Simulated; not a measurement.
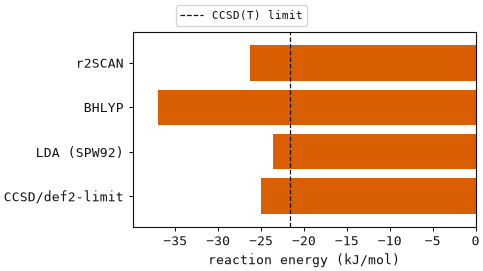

Electronic reaction energy of SiHSBr (S[Si]Br) [singlet] + HF (F) → SiHSF (F[Si]S) [singlet] + HBr (Br) (SMILES in brackets) at several levels (functionals in def2-TZVPP unless a basis is named), isolated molecules at PBE0-D4 triple-zeta geometries, minima by their frequencies, no zero-point or thermal terms. The line is frozen-core CCSD(T) at the basis limit (MP2 extrapolated from triple and quadruple zeta, plus CCSD(T) less MP2 in a smaller set). The limit lies 7.0 kJ/mol from CCSD(T)/def2-TZVPP, so the line itself is uncertain by a part of that.

Question: What range do the values span, the line included?

Answer: From −37.0 kJ/mol (BHLYP) to −21.6 kJ/mol (CCSD(T) limit).

Question: What do zero-point energy and temperature add?

Answer: Zero-point change −6.7 kJ/mol; at 298.15 K and 1 bar the CCSD(T) limit plus thermal terms gives an enthalpy of reaction of −29.1 and a free energy of −29.8 kJ/mol (harmonic PBE0-D4 modes, ideal gas).

Note: no scalar relativity up to krypton; outer-core shells are correlated without core-valence functions, which makes the correlated values less sure.
